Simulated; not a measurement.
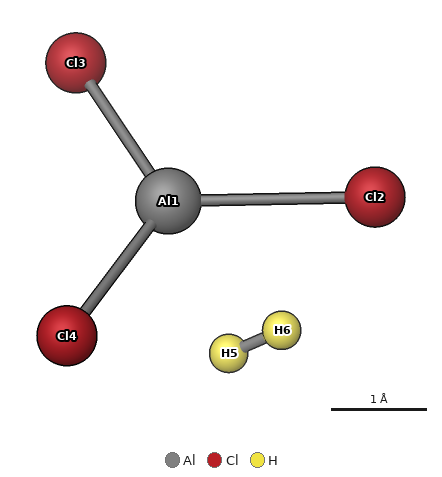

Fig. 1: The starting structure (ball-and-stick view, seen at a tilt; atoms are numbered from 1 in the order of the input). Sticks mark near contacts. Bond lengths as drawn: Al–Cl 2.08 to 2.18 Å and H–H 0.71 Å.

AlH₂Cl₃: geometry relaxation

- system: AlH₂Cl₃
- method: RHF/def2-SVP

It belongs to a series of runs on one base structure; here: end point A relaxed. Figures and captions count atoms from 1; the log counts them from 0 in places.

**Input file**
```yaml
crystal:
  periodic: [false, false, false]
  atoms:
    - { symbol: Al, position_ang: [-0.001173, 0.236524, 0.050928] }
    - { symbol: Cl, position_ang: [-0.003859, 0.487512, 2.217827] }
    - { symbol: Cl, position_ang: [1.807598, 0.207953, -0.97139] }
    - { symbol: Cl, position_ang: [-1.811789, 0.157609, -0.965545] }
    - { symbol: H, position_ang: [0.089214, -2.41247, 0.813631] }
    - { symbol: H, position_ang: [0.063909, -1.942728, 1.349549] }
basis:
  gaussian: { orbitals: def2-SVP }
hamiltonian:
  xc: hf
relax:
  f_tol: 0.03
  max_steps: 50
```

Launch command:
```bash
dft run input.yaml --threads 1 --pin off --max-ram 2048MiB --backend cpu --events-out ev --progress --plain --runs-dir out
```

**What the program printed**
```
The last accepted step is kept in [file] (removed where the run ends without a failure and the disk answers)
Engine: dft, aarch64-unknown-linux-gnu
Functional definition: HF
  exchange = exact_x
  correlation = 0
789 factors; integrals over basis functions are off by at most 4.2e-4 eV
mean field evaluation 1: about -44115.3660 eV, gradient 1.9e1 eV
mean field evaluation 2: about -44115.3696 eV, gradient 1.9e1 eV
mean field evaluation 4: about -44116.6874 eV, gradient 1.3e0 eV
mean field evaluation 8: about -44116.6965 eV, gradient 3.1e-4 eV
mean field -44116.69652767 eV, -1621.2586940208 hartree, gradient 1.4e-5 eV, S^2 0.000000; 0 other end points of the search recorded, 0 dependent functions left out
the calculation of the forces begins
reference -44116.69652767 eV, -1621.2586940208 hartree; 33, 33 occupied and 49, 49 virtual orbitals, 789 factors
relax step   1: F+E_penalty+E_count = -44116.69652767 eV  Δ(F+E_penalty+E_count) = +0.000e0 eV  max|allowed force component| = 1.459e0 eV/Å  Δτ_max = 0.0000 Å  (25 SCF iters, accepted)
these checks for a lower state are left out or cut short: starts, cluster_reference, orbital_swaps, neighbouring_geometries, increment
789 factors; integrals over basis functions are off by at most 3.0e-4 eV
mean field evaluation 16: about -44116.8385 eV, gradient 6.7e-6 eV
mean field -44116.83854332 eV, -1621.2639130000 hartree, gradient 6.8e-6 eV, S^2 0.000000; 0 other end points of the search recorded, 0 dependent functions left out
the calculation of the forces begins
reference -44116.83854332 eV, -1621.2639130000 hartree; 33, 33 occupied and 49, 49 virtual orbitals, 789 factors
relax step   2: F+E_penalty+E_count = -44116.83854332 eV  Δ(F+E_penalty+E_count) = -1.420e-1 eV  max|allowed force component| = 8.621e-1 eV/Å  Δτ_max = 0.1958 Å  (25 SCF iters, accepted)
these checks for a lower state are left out or cut short: starts, cluster_reference, orbital_swaps, neighbouring_geometries, increment
789 factors; integrals over basis functions are off by at most 2.6e-4 eV
mean field -44116.86589030 eV, -1621.2649179828 hartree, gradient 9.0e-5 eV, S^2 0.000000; 0 other end points of the search recorded, 0 dependent functions left out
the calculation of the forces begins
reference -44116.86589030 eV, -1621.2649179828 hartree; 33, 33 occupied and 49, 49 virtual orbitals, 789 factors
relax step   3: F+E_penalty+E_count = -44116.86589030 eV  Δ(F+E_penalty+E_count) = -2.735e-2 eV  max|allowed force component| = 3.114e-1 eV/Å  Δτ_max = 0.1673 Å  (21 SCF iters, accepted)
these checks for a lower state are left out or cut short: starts, cluster_reference, orbital_swaps, neighbouring_geometries, increment
789 factors; integrals over basis functions are off by at most 2.4e-4 eV
mean field -44116.85726208 eV, -1621.2646009017 hartree, gradient 2.3e-5 eV, S^2 0.000000; 0 other end points of the search recorded, 0 dependent functions left out
the calculation of the forces begins
reference -44116.85726208 eV, -1621.2646009017 hartree; 33, 33 occupied and 49, 49 virtual orbitals, 789 factors
relax step   4: F+E_penalty+E_count = -44116.85726208 eV  Δ(F+E_penalty+E_count) = +8.628e-3 eV  max|allowed force component| = 3.102e-1 eV/Å  Δτ_max = 0.0848 Å  (23 SCF iters, rejected (line search))
these checks for a lower state are left out or cut short: starts, cluster_reference, orbital_swaps, neighbouring_geometries, increment
789 factors; integrals over basis functions are off by at most 2.5e-4 eV
mean field evaluation 32: about -44116.8731 eV, gradient 4.6e-2 eV
mean field -44116.87309402 eV, -1621.2651827145 hartree, gradient 2.2e-5 eV, S^2 0.000000; 0 other end points of the search recorded, 0 dependent functions left out
the calculation of the forces begins
reference -44116.87309402 eV, -1621.2651827145 hartree; 33, 33 occupied and 49, 49 virtual orbitals, 789 factors
relax step   5: F+E_penalty+E_count = -44116.87309402 eV  Δ(F+E_penalty+E_count) = -7.204e-3 eV  max|allowed force component| = 8.760e-2 eV/Å  Δτ_max = 0.0410 Å  (23 SCF iters, accepted)
these checks for a lower state are left out or cut short: starts, cluster_reference, orbital_swaps, neighbouring_geometries, increment
789 factors; integrals over basis functions are off by at most 2.4e-4 eV
mean field -44116.87558923 eV, -1621.2652744121 hartree, gradient 8.8e-5 eV, S^2 0.000000; 0 other end points of the search recorded, 0 dependent functions left out
the calculation of the forces begins
reference -44116.87558923 eV, -1621.2652744121 hartree; 33, 33 occupied and 49, 49 virtual orbitals, 789 factors
relax step   6: F+E_penalty+E_count = -44116.87558923 eV  Δ(F+E_penalty+E_count) = -2.495e-3 eV  max|allowed force component| = 1.017e-2 eV/Å  Δτ_max = 0.0926 Å  (21 SCF iters, accepted)
```

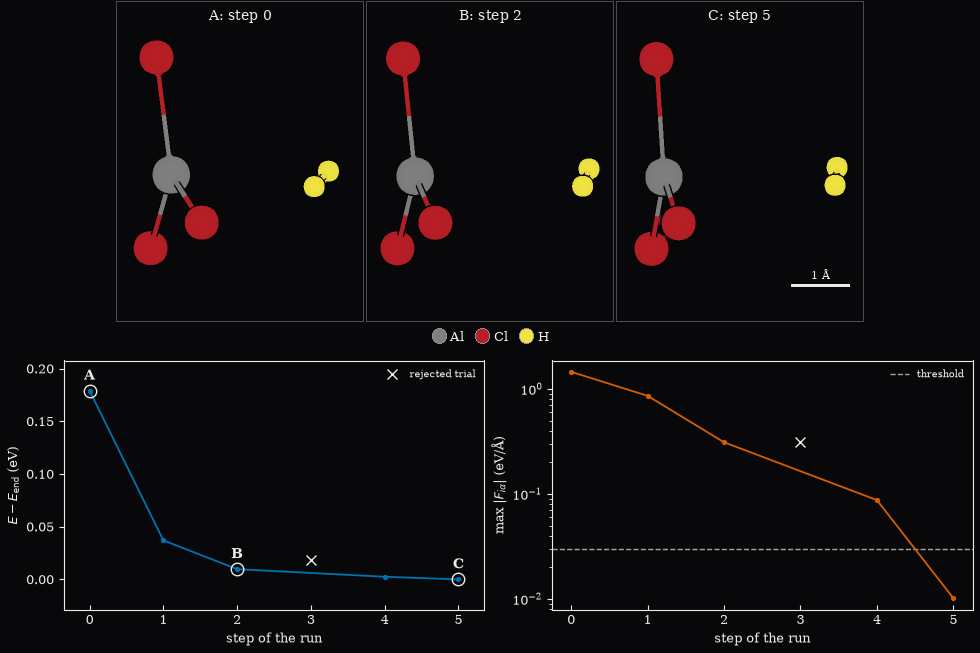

Fig. 2: Frames of the relaxation (ball-and-stick view, seen at a tilt) above the curves, on which the letters mark them (the first geometry is step 0 here and step 1 in the log).

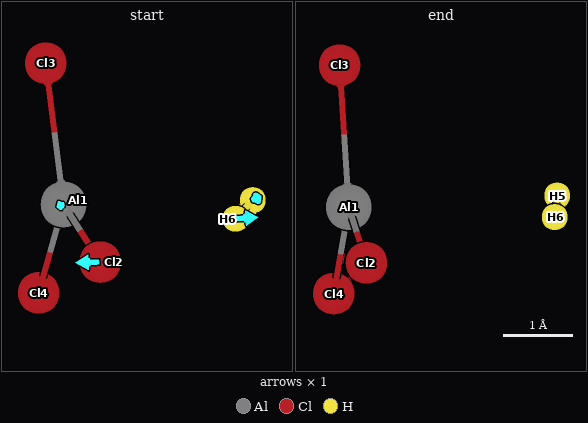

Fig. 3: Before (left) and after (right) the relaxation, at one scale (ball-and-stick view, seen at a tilt). The teal arrows give the displacements, at true length. After 5 geometry steps the energy has fallen by 0.179 eV. The largest force component goes from 1.5 to 0.01 eV/Å. The line search rejected the trial step at point 3 (counted from 0) and went back. The atom that moves furthest after the best rigid fit is Cl2 (0.41 Å). Largest moves by element: Cl 0.41 Å, H 0.38 Å, Al 0.17 Å. Among the contacts that change: Al1–Cl2 2.181 → 2.082 Å, H5–H6 0.713 → 0.747 Å. (Atoms are counted from 1 in the order of the input.)

```
789 factors; integrals over basis functions are off by at most 2.4e-4 eV
mean field -44116.87558923 eV, -1621.2652744121 hartree, gradient 8.8e-5 eV, S^2 0.000000; 1 other end points of the search recorded, 0 dependent functions left out
the calculation of the forces begins
reference -44116.87558923 eV, -1621.2652744121 hartree; 33, 33 occupied and 49, 49 virtual orbitals, 789 factors
Total energy: -44116.87558923 eV, -1621.2652744121 hartree
Atom 0 at    -0.002866     0.394455     0.106991 Å, force     0.000066     0.005214    -0.005982 eV/Å
Atom 1 at    -0.009051     0.887452     2.129694 Å, force     0.000296     0.001367     0.010039 eV/Å
Atom 2 at     1.799455     0.228131    -0.919530 Å, force     0.003719    -0.004080    -0.001697 eV/Å
Atom 3 at    -1.801635     0.159429    -0.912257 Å, force    -0.003645    -0.004768    -0.001891 eV/Å
Atom 4 at     0.093837    -2.616183     0.702695 Å, force    -0.000013     0.006929    -0.010175 eV/Å
Atom 5 at     0.064161    -2.318884     1.387407 Å, force    -0.000424    -0.004662     0.009707 eV/Å
Dipole moment:     0.002187    -0.075717     0.023322 e Å
```

**Trajectory as extended XYZ (Å, eV, eV/Å), 6 frames, from step=1 to step=6**
```
6
Properties=species:S:1:pos:R:3:forces:R:3 step=1 energy=-44116.69653
Al   -0.0012    0.2365    0.0509    0.0010   0.1185   1.4594
Cl   -0.0039    0.4875    2.2178   -0.0059   0.1576  -1.3323
Cl    1.8076    0.2080   -0.9714   -0.0048   0.0019   0.0016
Cl   -1.8118    0.1576   -0.9655    0.0058  -0.0035   0.0016
H     0.0892   -2.4125    0.8136    0.0500  -0.9928  -1.2112
H     0.0639   -1.9427    1.3495   -0.0461   0.7182   1.0808
6
Properties=species:S:1:pos:R:3:forces:R:3 step=2 energy=-44116.83854
Al   -0.0018    0.2831    0.0898   -0.0042   0.1412   0.5349
Cl   -0.0080    0.6654    2.1690    0.0020   0.0012  -0.4759
Cl    1.7976    0.2164   -0.9506    0.0230  -0.0288   0.0047
Cl   -1.8016    0.1630   -0.9453   -0.0203  -0.0338   0.0032
H     0.0896   -2.4656    0.7187   -0.0250   0.3625   0.7953
H     0.0681   -2.1278    1.4133    0.0246  -0.4422  -0.8621
6
Properties=species:S:1:pos:R:3:forces:R:3 step=3 energy=-44116.86589
Al   -0.0041    0.3605    0.0752   -0.0048   0.1581   0.3075
Cl   -0.0100    0.7593    2.1382    0.0030  -0.0561  -0.3114
Cl    1.7972    0.2762   -0.9625   -0.0003  -0.0389   0.0138
Cl   -1.8049    0.2212   -0.9574    0.0029  -0.0412   0.0122
H     0.0945   -2.6239    0.7723   -0.0059   0.0887   0.1415
H     0.0712   -2.2588    1.4292    0.0051  -0.1107  -0.1636
6
Properties=species:S:1:pos:R:3:forces:R:3 step=4 energy=-44116.85726 accepted=F
Al   -0.0046    0.4452    0.0782    0.0127  -0.2690   0.3102
Cl   -0.0084    0.7958    2.1388   -0.0015   0.1173  -0.1409
Cl    1.7957    0.2135   -0.9278    0.0907   0.0960  -0.0766
Cl   -1.7986    0.1509   -0.9215   -0.1022   0.0902  -0.0814
H     0.0933   -2.5793    0.7212    0.0055  -0.0750  -0.1289
H     0.0665   -2.2917    1.4062   -0.0052   0.0406   0.1175
6
Properties=species:S:1:pos:R:3:forces:R:3 step=5 energy=-44116.87309
Al   -0.0046    0.3955    0.0814   -0.0007  -0.0010   0.0142
Cl   -0.0096    0.7949    2.1254    0.0001   0.0283   0.0058
Cl    1.7974    0.2656   -0.9503    0.0040  -0.0047  -0.0019
Cl   -1.8043    0.2075   -0.9455   -0.0028  -0.0063  -0.0017
H     0.0945   -2.6294    0.7557   -0.0028   0.0348   0.0712
H     0.0705   -2.2998    1.4284    0.0022  -0.0512  -0.0876
6
Properties=species:S:1:pos:R:3:forces:R:3 step=6 energy=-44116.87559
Al   -0.0029    0.3945    0.1070    0.0001   0.0052  -0.0060
Cl   -0.0091    0.8875    2.1297    0.0003   0.0014   0.0100
Cl    1.7995    0.2281   -0.9195    0.0037  -0.0041  -0.0017
Cl   -1.8016    0.1594   -0.9123   -0.0036  -0.0048  -0.0019
H     0.0938   -2.6162    0.7027    0.0000   0.0069  -0.0102
H     0.0642   -2.3189    1.3874   -0.0004  -0.0047   0.0097
```

**Key numbers**

| quantity | value |
| --- | --- |
| outcome | converged |
| total energy | −44116.8756 eV |
| mean-field energy | −44116.8756 eV |
| largest force (length of the vector) at the end | 0.012 eV/Å |
| hardware | 1 thread of Arm Neoverse V1, 24 GiB of memory available, shared host |
| wall time | 9 s |
| peak memory | 0.15 GiB |
